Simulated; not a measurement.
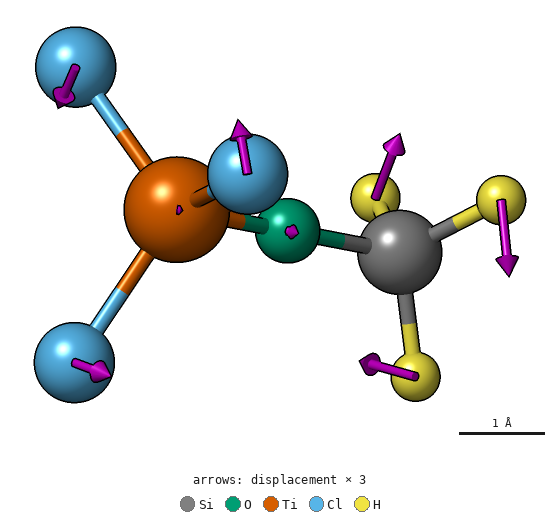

A relaxation of TiSiH$_{3}$OCl$_{3}$. The starting structure is drawn; purple arrows show the displacements, magnified 3 times. The two geometries are superimposed by the best rigid fit.

Style: ball-and-stick. Shown from a free direction.

The start comes from PBE-D4/def2-SVP.

The calculation used an electronic-structure code, RKS PBE0-D4/def2-TZVP.

Input
```yaml
crystal:
  periodic: [false, false, false]
  atoms:
    - {symbol: Si, position_ang: [0.257650, -1.484470, 0.989371]}
    - {symbol: O, position_ang: [0.058612, -0.105242, 0.019856]}
    - {symbol: Ti, position_ang: [-0.209200, 1.347390, -0.918766]}
    - {symbol: Cl, position_ang: [-1.492468, 0.855110, -2.624940]}
    - {symbol: Cl, position_ang: [1.724980, 2.106178, -1.614599]}
    - {symbol: Cl, position_ang: [-1.189125, 2.831074, 0.361107]}
    - {symbol: H, position_ang: [1.600828, -2.079834, 0.687369]}
    - {symbol: H, position_ang: [-0.838128, -2.453422, 0.657007]}
    - {symbol: H, position_ang: [0.175352, -1.063084, 2.426694]}
basis:
  gaussian: {orbitals: def2-TZVP}
hamiltonian: {xc: pbe0, dispersion: d4}
relax: {f_tol: 0.005, max_steps: 150}
```

Launched with:
```bash
dft run in.yaml --threads 4 --pin off --events-out ev --progress --plain --max-ram 11315MiB
```

> Atoms of which element are displaced furthest, and by how much?

Hydrogen: up to 0.35 Å, against 0.24 Å for chlorine.

> Describe the change and its energy.

The largest move after the best rigid fit is that of H8, 0.35 Å. By element the largest moves are H 0.35 Å, Cl 0.24 Å, O 0.06 Å, Ti 0.03 Å, Si 0.02 Å. Among the contacts that change: Si1–O2 1.698 → 1.659 Å, Si1–H7 1.500 → 1.482 Å, Ti3–Cl4 2.191 → 2.180 Å, O2–Ti3 1.750 → 1.742 Å. Bond angles that change, for instance: Si1–O2–Ti3 177.0° → 179.7°. Over 20 accepted moves (23 points after the start) the energy falls by 3.57 kJ/mol. The largest force component goes from 0.52 to 0.0025 eV/Å. The line search rejected the trial steps at points 10, 12, 15 of the run, counted from 0.

The PBE0-D4/def2-TZVP relaxation behind this (9 atoms in its input) took 3.6 min of wall time on 4 threads of Arm Neoverse V2. The host was shared with other jobs. The program was a development build.
